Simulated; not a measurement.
# Band gap in an electric field: 1T-PbCl₂ four layers, AA

Runs of 1T-PbCl₂ four layers, AA, by PBE; each point is a run of its own. Spin–orbit coupling is left out, which changes the bands of Pb strongly.

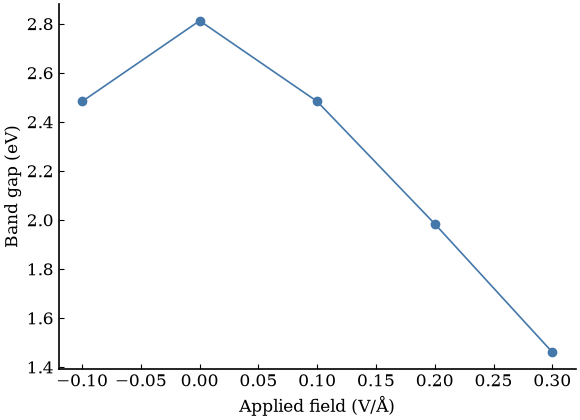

Without a field the gap is 2.81 eV; at 0.3 V/Å it is 1.46 eV.

| Applied field (V/Å) | Band gap (eV) |
| --- | --- |
| −0.1 | 2.48 |
| 0 | 2.81 |
| 0.1 | 2.48 |
| 0.2 | 1.98 |
| 0.3 | 1.46 |

Values given without a source come from calculations.

Wall times in the study that this comes from, which may hold more runs than are used here (PBE-D3(BJ), PbCl2, 12 atoms, k-mesh 18×18×1, cutoff 420 eV), all on 4 threads of Intel Xeon Platinum 8375C at 2.90GHz (Ice Lake), shared host:

| run | runs | wall time |
| --- | --- | --- |
| SCF, bands and DOS | 1 | 60 s |
| SCF and bands | 4 | 56 to 65 s each |
